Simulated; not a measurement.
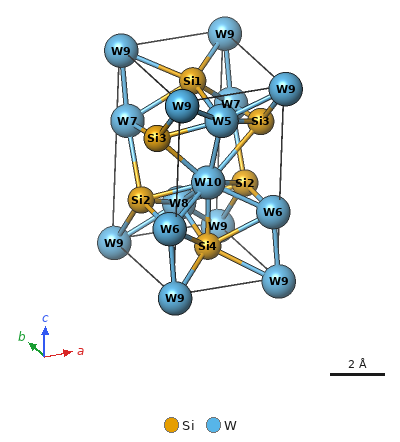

The starting structure (ball-and-stick view of the cell of the calculation, seen at an oblique angle; atoms are numbered from 1 in the order of the input).

W$_{3}$Si$_{2}$: geometry relaxation (part 1 of 2)

The run: geometry relaxation of W$_{3}$Si$_{2}$ (P1, 10 atoms in the cell). Method and program: DFT PBE, scalar-relativistic, plane waves, PAW, no spin polarisation.

The structure was made by a generator, so it may or may not be a known phase. Figures and captions count atoms from 1; the log counts them from 0 in places.

### Output
```
Engine: dft, x86_64-unknown-linux-gnu
Pseudopotentials: kind: paw
Pseudopotential: Si, paw, valence charge 4, recommended cutoff 420 eV (normal), Si.paw
Pseudopotential: W, paw, valence charge 14, recommended cutoff 420 eV (normal), W.paw
Functional definition: PBE
  parameter kappa = 0.804
  parameter beta = 0.06672455060314922
  exchange = pbe_x(kappa = kappa, mu = beta*pi^2/3)
  correlation = pbe_c(beta = beta)
Crystal: 10 atoms, lattice volume = 163.795 Å³
Basis set: ecut = 420 eV, 3229 PW (Γ), exchange–correlation on 60×72×108 points (8 copies of the dense FFT grid, shifted against one another)
Bands: 60, of which v1, the nominal top of the filled ones, is band 50 counted from 1 (49 counted from 0)
Symmetry: 1 space group operations
Space group: P1 (ITA 1), of the structure as read, at distance tolerance 5.5e-5 Å
k-points: 36 of 64 (time reversal used)
Non-local potential: Si, projectors of the file, l = 0: 2, l = 1: 2, l = 2: 2
Non-local potential: W, projectors of the file, l = 0: 3, l = 1: 2, l = 2: 2, l = 3: 1
PAW form: soft (Blöchl's): semilocal exchange-correlation on the pseudo side does not see the compensation charge
PAW one-centre angular grid: Si, 110 points (default); XC on 64 Gauss nodes
PAW one-centre angular grid: W, 590 points (default); XC on 64 Gauss nodes
Initial density: superposition of atomic densities (neutral atoms: chi_scale 0, normalization atom), corrected by the library's trained network
Initial wavefunctions: pseudopotential atomic-orbital guess
Functional: x = pbe(κ = 0.804, μ = 0.2195149727645171), c = pbe(β = 0.06672455060314922)
SCF iter   1: F=—  HF=-64848.169667 eV  |F-HF|=—  |Δ(HF+E_count)|=         —  Δρ=6.50e-3  dr2=8.88e-2  ethr=1.77e-3  ⟨swp⟩=7.2  Hψ=8872  notcnv=0
preconditioner: auto → Kerker (q_TF=auto, 2.513 Å⁻¹)  [metal: Δε(μ)=0.009 eV  Ē_g=5.362 eV  σ=0.100 eV  W_gap=0.05  n_scr=42 (ndim 8)  ℏωp=20.9 eV  f_vac=0.000  D(μ)=8.54/eV (n_scr^D=78)]
SCF iter   2: F=—  HF=-64848.160671 eV  |F-HF|=—  |Δ(HF+E_count)|=   9.00e-3  Δρ=3.62e-3  dr2=2.61e-2  ethr=8.88e-5  ⟨swp⟩=1.8  Hψ=2540  notcnv=0
SCF iter   3: F=—  HF=-64848.157418 eV  |F-HF|=—  |Δ(HF+E_count)|=   3.25e-3  Δρ=5.98e-4  dr2=8.20e-4  ethr=2.61e-5  ⟨swp⟩=2.0  Hψ=2694  notcnv=0
SCF iter   4: F=—  HF=-64848.157358 eV  |F-HF|=—  |Δ(HF+E_count)|=   5.99e-5  Δρ=2.17e-4  dr2=1.47e-4  ethr=8.20e-7  ⟨swp⟩=2.0  Hψ=2949  notcnv=0
SCF iter   5: F=—  HF=-64848.157346 eV  |F-HF|=—  |Δ(HF+E_count)|=   1.28e-5  Δρ=7.28e-5  dr2=1.89e-5  ethr=1.47e-7  ⟨swp⟩=2.2  Hψ=2900  notcnv=0
SCF iter   6: F=—  HF=-64848.157335 eV  |F-HF|=—  |Δ(HF+E_count)|=   1.04e-5  Δρ=1.96e-5  dr2=1.35e-6  ethr=1.89e-8  ⟨swp⟩=2.0  Hψ=2891  notcnv=0
SCF iter   7: F=-64848.157335 eV  HF=-64848.157335 eV  |F-HF|=3.49e-10  |Δ(HF+E_count)|=   1.60e-7  Δρ=4.09e-6  dr2=3.40e-8  ethr=1.00e-10  ⟨swp⟩=10.1  Hψ=10715  notcnv=0
SCF 1 converged in 7 iterations: F = -64848.157335 eV  dr2 = 3.40e-8
  greatest PAW one-centre occupation: 1.000 electrons in one spin orbital (limit 2), on the W atom at site 9 (counted from 0), in its partial waves of l = 0
relax step   1: F+E_penalty+E_count = -64848.15733523 eV  Δ(F+E_penalty+E_count) = +0.000e0 eV  max|allowed force component| = 9.385e-1 eV/Å  Δτ_max = 0.0000 Å  P = +2.018 GPa  Ω = 163.795 Å³  (7 SCF iters, dr2 threshold 1.00e-7 eV, accepted)
Crystal: 10 atoms, lattice volume = 167.503 Å³
Basis set: ecut = 420 eV, 3289 PW (Γ), exchange–correlation on 60×72×108 points (8 copies of the dense FFT grid, shifted against one another)
Initial density: handed on by an earlier stage of this run
Initial wavefunctions: those handed on with the density
iter 1 solved again at ethr=3.11e-4 eV; its pass at ethr=3.10e-3 eV (dr2=3.11e-1 eV) is discarded
SCF iter   1: F=—  HF=-64848.439981 eV  |F-HF|=—  |Δ(HF+E_count)|=         —  Δρ=1.34e-2  dr2=3.30e-1  ethr=3.11e-4  ⟨swp⟩=1.0  Hψ=10292  notcnv=0
preconditioner: auto → Kerker (q_TF=auto, 2.504 Å⁻¹)  [metal: Δε(μ)=0.012 eV  Ē_g=5.272 eV  σ=0.100 eV  W_gap=0.07  n_scr=44 (ndim 8)  ℏωp=20.7 eV  f_vac=0.000  D(μ)=7.67/eV (n_scr^D=62)]
SCF iter   2: F=—  HF=-64848.403417 eV  |F-HF|=—  |Δ(HF+E_count)|=   3.66e-2  Δρ=7.55e-3  dr2=1.02e-1  ethr=3.11e-4  ⟨swp⟩=1.0  Hψ=2160  notcnv=0
SCF iter   3: F=—  HF=-64848.386982 eV  |F-HF|=—  |Δ(HF+E_count)|=   1.64e-2  Δρ=9.23e-4  dr2=1.97e-3  ethr=1.02e-4  ⟨swp⟩=2.1  Hψ=2796  notcnv=0
SCF iter   4: F=—  HF=-64848.386838 eV  |F-HF|=—  |Δ(HF+E_count)|=   1.44e-4  Δρ=1.90e-4  dr2=1.02e-4  ethr=1.97e-6  ⟨swp⟩=2.0  Hψ=3082  notcnv=0
SCF iter   5: F=—  HF=-64848.386886 eV  |F-HF|=—  |Δ(HF+E_count)|=   4.80e-5  Δρ=5.73e-5  dr2=1.38e-5  ethr=1.02e-7  ⟨swp⟩=2.1  Hψ=2992  notcnv=0
SCF iter   6: F=—  HF=-64848.386887 eV  |F-HF|=—  |Δ(HF+E_count)|=   4.01e-7  Δρ=1.85e-5  dr2=1.12e-6  ethr=1.38e-8  ⟨swp⟩=2.0  Hψ=2901  notcnv=0
SCF iter   7: F=-64848.386887 eV  HF=-64848.386887 eV  |F-HF|=2.36e-9  |Δ(HF+E_count)|=   9.31e-8  Δρ=4.86e-6  dr2=6.51e-8  ethr=1.00e-9  ⟨swp⟩=8.0  Hψ=8500  notcnv=0
SCF 2 converged in 7 iterations: F = -64848.386887 eV  dr2 = 6.51e-8
[... from here on the iterations of each SCF are left out, up to the last one ...]
relax step   2: F+E_penalty+E_count = -64848.38688689 eV  Δ(F+E_penalty+E_count) = -2.296e-1 eV  max|allowed force component| = 6.600e-1 eV/Å  Δτ_max = 0.1800 Å  P = -2.703 GPa  Ω = 167.503 Å³  energy of the carried Pulay correction = -1.157e-3 eV  (7 SCF iters, dr2 threshold 1.00e-6 eV, accepted)
Crystal: 10 atoms, lattice volume = 165.484 Å³
Basis set: ecut = 420 eV, 3253 PW (Γ), exchange–correlation on 60×72×108 points (8 copies of the dense FFT grid, shifted against one another)
preconditioner: auto → Kerker (q_TF=auto, 2.509 Å⁻¹)  [metal: Δε(μ)=0.011 eV  Ē_g=5.343 eV  σ=0.100 eV  W_gap=0.06  n_scr=42 (ndim 8)  ℏωp=20.8 eV  f_vac=0.000  D(μ)=7.49/eV (n_scr^D=56)]
SCF 3 converged in 7 iterations: F = -64848.567440 eV  dr2 = 1.13e-7
relax step   3: F+E_penalty+E_count = -64848.56743977 eV  Δ(F+E_penalty+E_count) = -1.806e-1 eV  max|allowed force component| = 5.122e-1 eV/Å  Δτ_max = 0.1868 Å  P = -0.318 GPa  Ω = 165.484 Å³  energy of the carried Pulay correction = -5.302e-4 eV  (7 SCF iters, dr2 threshold 1.00e-6 eV, accepted)
Crystal: 10 atoms, lattice volume = 164.022 Å³
Basis set: ecut = 420 eV, 3199 PW (Γ), exchange–correlation on 60×72×108 points (8 copies of the dense FFT grid, shifted against one another)
preconditioner: auto → Kerker (q_TF=auto, 2.512 Å⁻¹)  [metal: Δε(μ)=0.015 eV  Ē_g=5.373 eV  σ=0.100 eV  W_gap=0.08  n_scr=42 (ndim 8)  ℏωp=20.9 eV  f_vac=0.000  D(μ)=7.53/eV (n_scr^D=56)]
SCF 4 converged in 6 iterations: F = -64848.643873 eV  dr2 = 9.60e-7
relax step   4: F+E_penalty+E_count = -64848.64387336 eV  Δ(F+E_penalty+E_count) = -7.643e-2 eV  max|allowed force component| = 1.139e0 eV/Å  Δτ_max = 0.1846 Å  P = +1.701 GPa  Ω = 164.022 Å³  energy of the carried Pulay correction = -7.163e-5 eV  (6 SCF iters, dr2 threshold 1.00e-6 eV, accepted)
Crystal: 10 atoms, lattice volume = 164.445 Å³
Basis set: ecut = 420 eV, 3201 PW (Γ), exchange–correlation on 60×72×108 points (8 copies of the dense FFT grid, shifted against one another)
preconditioner: auto → Kerker (q_TF=auto, 2.511 Å⁻¹)  [metal: Δε(μ)=0.011 eV  Ē_g=5.349 eV  σ=0.100 eV  W_gap=0.06  n_scr=42 (ndim 8)  ℏωp=20.9 eV  f_vac=0.000  D(μ)=7.61/eV (n_scr^D=60)]
SCF 5 converged in 6 iterations: F = -64848.741341 eV  dr2 = 3.13e-7
relax step   5: F+E_penalty+E_count = -64848.74134100 eV  Δ(F+E_penalty+E_count) = -9.747e-2 eV  max|allowed force component| = 3.665e-1 eV/Å  Δτ_max = 0.2000 Å  P = +1.181 GPa  Ω = 164.445 Å³  energy of the carried Pulay correction = -2.046e-4 eV  (6 SCF iters, dr2 threshold 1.00e-6 eV, accepted)
Crystal: 10 atoms, lattice volume = 165.072 Å³
Basis set: ecut = 420 eV, 3219 PW (Γ), exchange–correlation on 60×72×108 points (8 copies of the dense FFT grid, shifted against one another)
preconditioner: auto → Kerker (q_TF=auto, 2.510 Å⁻¹)  [metal: Δε(μ)=0.015 eV  Ē_g=5.328 eV  σ=0.100 eV  W_gap=0.08  n_scr=42 (ndim 8)  ℏωp=20.8 eV  f_vac=0.000  D(μ)=7.11/eV (n_scr^D=56)]
SCF 6 converged in 6 iterations: F = -64848.774638 eV  dr2 = 1.74e-7
relax step   6: F+E_penalty+E_count = -64848.77463752 eV  Δ(F+E_penalty+E_count) = -3.330e-2 eV  max|allowed force component| = 2.061e-1 eV/Å  Δτ_max = 0.0453 Å  P = -0.001 GPa  Ω = 165.072 Å³  energy of the carried Pulay correction = -4.014e-4 eV  (6 SCF iters, dr2 threshold 1.00e-6 eV, accepted)
Crystal: 10 atoms, lattice volume = 165.204 Å³
Basis set: ecut = 420 eV, 3227 PW (Γ), exchange–correlation on 60×72×108 points (8 copies of the dense FFT grid, shifted against one another)
preconditioner: auto → Kerker (q_TF=auto, 2.509 Å⁻¹)  [metal: Δε(μ)=0.010 eV  Ē_g=5.355 eV  σ=0.100 eV  W_gap=0.06  n_scr=42 (ndim 8)  ℏωp=20.8 eV  f_vac=0.000  D(μ)=7.79/eV (n_scr^D=70)]
SCF 7 converged in 6 iterations: F = -64848.790374 eV  dr2 = 3.60e-7
relax step   7: F+E_penalty+E_count = -64848.79037410 eV  Δ(F+E_penalty+E_count) = -1.574e-2 eV  max|allowed force component| = 3.494e-1 eV/Å  Δτ_max = 0.1524 Å  P = -0.086 GPa  Ω = 165.204 Å³  energy of the carried Pulay correction = -4.427e-4 eV  (6 SCF iters, dr2 threshold 1.00e-6 eV, accepted)
Crystal: 10 atoms, lattice volume = 164.873 Å³
Basis set: ecut = 420 eV, 3215 PW (Γ), exchange–correlation on 60×72×108 points (8 copies of the dense FFT grid, shifted against one another)
preconditioner: auto → Kerker (q_TF=auto, 2.510 Å⁻¹)  [metal: Δε(μ)=0.023 eV  Ē_g=5.381 eV  σ=0.100 eV  W_gap=0.13  n_scr=42 (ndim 8)  ℏωp=20.9 eV  f_vac=0.000  D(μ)=6.94/eV (n_scr^D=52)]
SCF 8 converged in 6 iterations: F = -64848.832343 eV  dr2 = 7.42e-8
relax step   8: F+E_penalty+E_count = -64848.83234334 eV  Δ(F+E_penalty+E_count) = -4.197e-2 eV  max|allowed force component| = 3.420e-1 eV/Å  Δτ_max = 0.0615 Å  P = +0.452 GPa  Ω = 164.873 Å³  energy of the carried Pulay correction = -3.389e-4 eV  (6 SCF iters, dr2 threshold 1.00e-6 eV, accepted)
Crystal: 10 atoms, lattice volume = 164.955 Å³
Basis set: ecut = 420 eV, 3217 PW (Γ), exchange–correlation on 60×72×108 points (8 copies of the dense FFT grid, shifted against one another)
preconditioner: auto → Kerker (q_TF=auto, 2.510 Å⁻¹)  [metal: Δε(μ)=0.010 eV  Ē_g=5.477 eV  σ=0.100 eV  W_gap=0.06  n_scr=42 (ndim 8)  ℏωp=20.8 eV  f_vac=0.000  D(μ)=4.78/eV (n_scr^D=36)]
SCF 9 converged in 7 iterations: F = -64848.534770 eV  dr2 = 2.14e-7
relax step   9: F+E_penalty+E_count = -64848.53476988 eV  Δ(F+E_penalty+E_count) = +2.976e-1 eV  max|allowed force component| = 2.484e0 eV/Å  Δτ_max = 0.1942 Å  P = +2.827 GPa  Ω = 164.955 Å³  energy of the carried Pulay correction = -3.646e-4 eV  (7 SCF iters, dr2 threshold 1.00e-6 eV, rejected (line search))
Crystal: 10 atoms, lattice volume = 165.605 Å³
preconditioner: auto → Kerker (q_TF=auto, 2.508 Å⁻¹)  [metal: Δε(μ)=0.017 eV  Ē_g=5.381 eV  σ=0.100 eV  W_gap=0.10  n_scr=42 (ndim 8)  ℏωp=20.8 eV  f_vac=0.000  D(μ)=5.07/eV (n_scr^D=36)]
SCF 10 converged in 9 iterations: F = -64848.856334 eV  dr2 = 1.13e-9
relax step  10: F+E_penalty+E_count = -64848.85633438 eV  Δ(F+E_penalty+E_count) = -2.399e-2 eV  max|allowed force component| = 5.840e-1 eV/Å  Δτ_max = 0.0932 Å  P = -0.295 GPa  Ω = 165.605 Å³  energy of the carried Pulay correction = -5.678e-4 eV  (9 SCF iters, accepted)
Crystal: 10 atoms, lattice volume = 165.449 Å³
Basis set: ecut = 420 eV, 3225 PW (Γ), exchange–correlation on 60×72×108 points (8 copies of the dense FFT grid, shifted against one another)
preconditioner: auto → Kerker (q_TF=auto, 2.509 Å⁻¹)  [metal: Δε(μ)=0.018 eV  Ē_g=5.392 eV  σ=0.100 eV  W_gap=0.10  n_scr=42 (ndim 8)  ℏωp=20.8 eV  f_vac=0.000  D(μ)=4.64/eV (n_scr^D=36)]
SCF 11 converged in 6 iterations: F = -64848.934596 eV  dr2 = 4.89e-7
relax step  11: F+E_penalty+E_count = -64848.93459623 eV  Δ(F+E_penalty+E_count) = -7.826e-2 eV  max|allowed force component| = 4.011e-1 eV/Å  Δτ_max = 0.1000 Å  P = +0.637 GPa  Ω = 165.449 Å³  energy of the carried Pulay correction = -5.193e-4 eV  (6 SCF iters, dr2 threshold 1.00e-6 eV, accepted)
Crystal: 10 atoms, lattice volume = 165.933 Å³
preconditioner: auto → Kerker (q_TF=auto, 2.507 Å⁻¹)  [metal: Δε(μ)=0.028 eV  Ē_g=5.391 eV  σ=0.100 eV  W_gap=0.15  n_scr=44 (ndim 8)  ℏωp=20.8 eV  f_vac=0.000  D(μ)=4.43/eV (n_scr^D=36)]
SCF 12 converged in 6 iterations: F = -64848.952245 eV  dr2 = 4.09e-8
relax step  12: F+E_penalty+E_count = -64848.95224529 eV  Δ(F+E_penalty+E_count) = -1.765e-2 eV  max|allowed force component| = 1.738e-1 eV/Å  Δτ_max = 0.0407 Å  P = +0.444 GPa  Ω = 165.933 Å³  energy of the carried Pulay correction = -6.702e-4 eV  (6 SCF iters, dr2 threshold 1.00e-6 eV, accepted)
Crystal: 10 atoms, lattice volume = 166.208 Å³
Basis set: ecut = 420 eV, 3237 PW (Γ), exchange–correlation on 60×72×108 points (8 copies of the dense FFT grid, shifted against one another)
preconditioner: auto → Kerker (q_TF=auto, 2.507 Å⁻¹)  [metal: Δε(μ)=0.015 eV  Ē_g=5.382 eV  σ=0.100 eV  W_gap=0.08  n_scr=44 (ndim 8)  ℏωp=20.8 eV  f_vac=0.000  D(μ)=4.69/eV (n_scr^D=36)]
SCF 13 converged in 6 iterations: F = -64848.958465 eV  dr2 = 9.50e-9
relax step  13: F+E_penalty+E_count = -64848.95846525 eV  Δ(F+E_penalty+E_count) = -6.220e-3 eV  max|allowed force component| = 3.990e-2 eV/Å  Δτ_max = 0.0221 Å  P = +0.071 GPa  Ω = 166.208 Å³  energy of the carried Pulay correction = -7.558e-4 eV  (6 SCF iters, dr2 threshold 1.00e-6 eV, accepted)
Initial wavefunctions: pseudopotential atomic-orbital guess (no wavefunctions were taken with the density)
preconditioner: auto → Kerker (q_TF=auto, 2.507 Å⁻¹)  [metal: Δε(μ)=0.011 eV  Ē_g=5.380 eV  σ=0.100 eV  W_gap=0.06  n_scr=44 (ndim 8)  ℏωp=20.8 eV  f_vac=0.000  D(μ)=4.66/eV (n_scr^D=36)]
SCF 14 converged in 6 iterations: F = -64848.959606 eV  dr2 = 3.16e-12
relax step  14: F+E_penalty+E_count = -64848.95960583 eV  Δ(F+E_penalty+E_count) = -1.141e-3 eV  max|allowed force component| = 4.001e-2 eV/Å  Δτ_max = 0.0000 Å  P = +0.072 GPa  Ω = 166.208 Å³  stress off target by 2.47e-1 GPa  SCF on the basis re-selected at this cell (its energy is not comparable with the rows above)  (6 SCF iters)
basis re-selected at this cell: Δ(F+E_penalty+E_count) = -1.141e-3 eV, ΔP = +0.001 GPa vs the last step (what re-selecting the basis moved, of the pressure what is left beyond the Pulay correction that the steps carried, after the strain that the cell walked since its last selection, with what the two solves' SCF thresholds leave and, on support functions, any second-order correction that the steps lacked; it is no measure of the basis error at this ecutwfc). This SCF's stress stands 2.47e-1 GPa from its target on what of the cell is left free (relax.cell.stress_tol is 4.00e-1 GPa) and its largest allowed force component is 4.00e-2 eV/Å (relax.f_tol is 4.00e-2 eV/Å): not within both, so this SCF does not close the relaxation
preconditioner: auto → Kerker (q_TF=auto, 2.507 Å⁻¹)  [metal: Δε(μ)=0.019 eV  Ē_g=5.383 eV  σ=0.100 eV  W_gap=0.11  n_scr=44 (ndim 8)  ℏωp=20.8 eV  f_vac=0.000  D(μ)=4.64/eV (n_scr^D=36)]
SCF 15 converged in 6 iterations: F = -64848.959778 eV  dr2 = 1.58e-9
relax step  15: F+E_penalty+E_count = -64848.95977777 eV  Δ(F+E_penalty+E_count) = -1.719e-4 eV  max|allowed force component| = 4.507e-2 eV/Å  Δτ_max = 0.0165 Å  P = +0.149 GPa  Ω = 166.208 Å³  (6 SCF iters, dr2 threshold 1.00e-7 eV, accepted)
Crystal: 10 atoms, lattice volume = 166.366 Å³
Basis set: ecut = 420 eV, 3241 PW (Γ), exchange–correlation on 60×72×108 points (8 copies of the dense FFT grid, shifted against one another)
preconditioner: auto → Kerker (q_TF=auto, 2.506 Å⁻¹)  [metal: Δε(μ)=0.021 eV  Ē_g=5.376 eV  σ=0.100 eV  W_gap=0.12  n_scr=44 (ndim 8)  ℏωp=20.8 eV  f_vac=0.000  D(μ)=4.73/eV (n_scr^D=36)]
SCF 16 converged in 6 iterations: F = -64848.961306 eV  dr2 = 1.50e-9
relax step  16: F+E_penalty+E_count = -64848.96130606 eV  Δ(F+E_penalty+E_count) = -1.528e-3 eV  max|allowed force component| = 2.194e-2 eV/Å  Δτ_max = 0.0049 Å  P = -0.027 GPa  Ω = 166.366 Å³  energy of the carried Pulay correction = -4.787e-5 eV  (6 SCF iters, dr2 threshold 6.59e-7 eV, accepted)
iter 1 solved again at ethr=7.28e-7 eV; its pass at ethr=3.10e-3 eV (dr2=7.28e-4 eV) is discarded
SCF iter   1: F=—  HF=-64848.961388 eV  |F-HF|=—  |Δ(HF+E_count)|=         —  Δρ=4.47e-5  dr2=8.94e-8  ethr=7.28e-7  ⟨swp⟩=3.7  Hψ=14120  notcnv=0
eigensolver tolerance schedule: the retry pair's looser diagonalisation over-reported the residual by 8140.72 of it (diagonalisation noise at an unbounded share of the residual, at the tolerance the schedule requests for it); recorded, not acted on — ethr = c·dr2/N_el stays at c = 1.0e-1
preconditioner: auto → Kerker (q_TF=auto, 2.506 Å⁻¹)  [metal: Δε(μ)=0.021 eV  Ē_g=5.376 eV  σ=0.100 eV  W_gap=0.12  n_scr=44 (ndim 8)  ℏωp=20.8 eV  f_vac=0.000  D(μ)=4.72/eV (n_scr^D=36)]
SCF iter   2: F=—  HF=-64848.961362 eV  |F-HF|=—  |Δ(HF+E_count)|=   2.67e-5  Δρ=2.27e-5  dr2=2.41e-8  ethr=8.94e-11  ⟨swp⟩=4.0  Hψ=5693  notcnv=0
iter 3 did not close the SCF: its close was put off for the readings that it lacked (scf_convergence_deferred on its scf_iter line)
SCF iter   3: F=-64848.961365 eV  HF=-64848.961365 eV  |F-HF|=2.76e-8  |Δ(HF+E_count)|=   3.33e-6  Δρ=2.14e-6  dr2=6.04e-10  ethr=2.41e-11  ⟨swp⟩=1.0  Hψ=2160  notcnv=0
iter 4 did not close the SCF: its close was put off for the readings that it lacked (scf_convergence_deferred on its scf_iter line)
SCF iter   4: F=-64848.961365 eV  HF=-64848.961365 eV  |F-HF|=7.28e-12  |Δ(HF+E_count)|=   2.76e-8  Δρ=2.82e-7  dr2=1.60e-10  ethr=1.00e-12  ⟨swp⟩=1.3  Hψ=2207  notcnv=0
iter 5 did not close the SCF: its close was put off for the readings that it lacked (scf_convergence_deferred on its scf_iter line)
SCF iter   5: F=-64848.961365 eV  HF=-64848.961365 eV  |F-HF|=7.28e-12  |Δ(HF+E_count)|=  6.55e-11  Δρ=7.05e-8  dr2=1.37e-11  ethr=1.00e-12  ⟨swp⟩=1.0  Hψ=2160  notcnv=0
iter 6 did not close the SCF: its close was put off for the readings that it lacked (scf_convergence_deferred on its scf_iter line)
SCF iter   6: F=-64848.961365 eV  HF=-64848.961365 eV  |F-HF|=1.46e-11  |Δ(HF+E_count)|=  7.28e-12  Δρ=4.02e-8  dr2=1.91e-12  ethr=1.00e-12  ⟨swp⟩=1.0  Hψ=2160  notcnv=0
SCF iter   7: F=-64848.961365 eV  HF=-64848.961365 eV  |F-HF|=7.28e-12  |Δ(HF+E_count)|=  7.28e-12  Δρ=1.83e-8  dr2=4.26e-13  ethr=1.00e-12  ⟨swp⟩=2.2  Hψ=4985  notcnv=0
SCF 17 converged in 7 iterations: F = -64848.961365 eV  dr2 = 4.26e-13
relax step  17: F+E_penalty+E_count = -64848.96136503 eV  Δ(F+E_penalty+E_count) = -5.898e-5 eV  max|allowed force component| = 2.196e-2 eV/Å  Δτ_max = 0.0000 Å  P = -0.027 GPa  Ω = 166.366 Å³  stress off target by 5.38e-2 GPa  SCF on the basis re-selected at this cell (its energy is not comparable with the rows above)  (7 SCF iters)
```

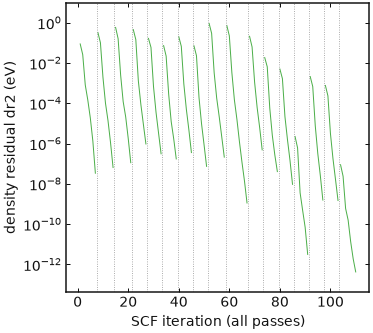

Convergence of the self-consistent field: density residual dr2 against the SCF iteration. The dotted lines part the SCF passes of the relaxation: geometry steps, rejected trials and re-solves on a re-selected basis. The 17 passes take 6 to 9 iterations each, 110 in all.

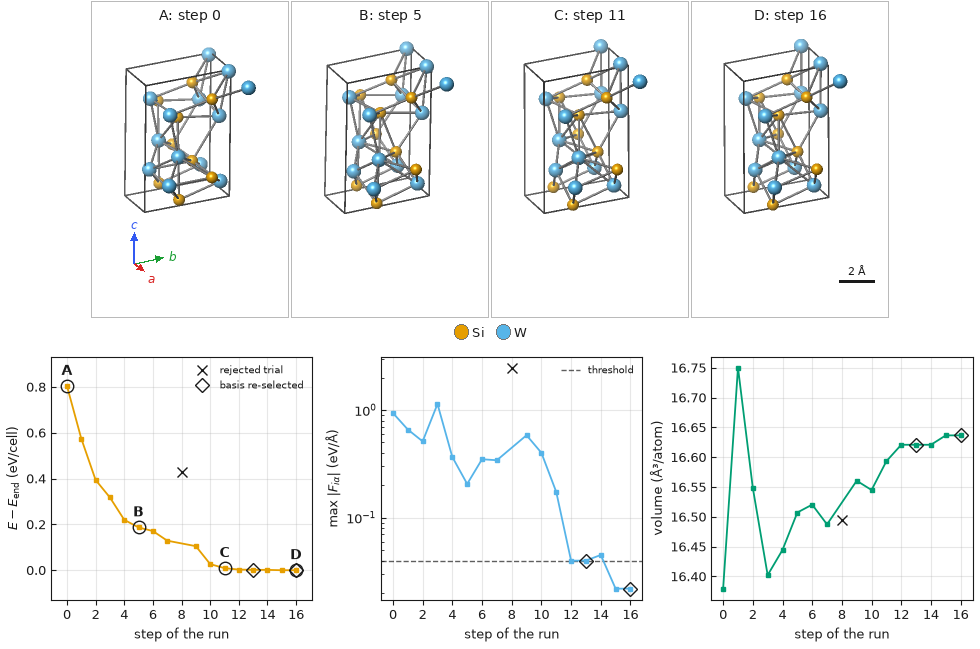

Frames of the relaxation (ball-and-stick view of the cell of the calculation, repeated 2 × 1 × 1, seen slightly off an axis) above the curves, on which the letters mark them (the first geometry is step 0 here and step 1 in the log).

Run time: the PBE cell relaxation behind this (10 atoms in its input) took 8.7 min on one thread of Intel Xeon Platinum 8259CL (Skylake/Cascade Lake), with a peak memory of 0.67 GiB. Command: `dft run input.yaml --threads 1 --pin off --max-ram 2560MiB --backend cpu --events-out ev --progress --plain --runs-dir out`. The host was shared, so the time is rough. The program was a development build.
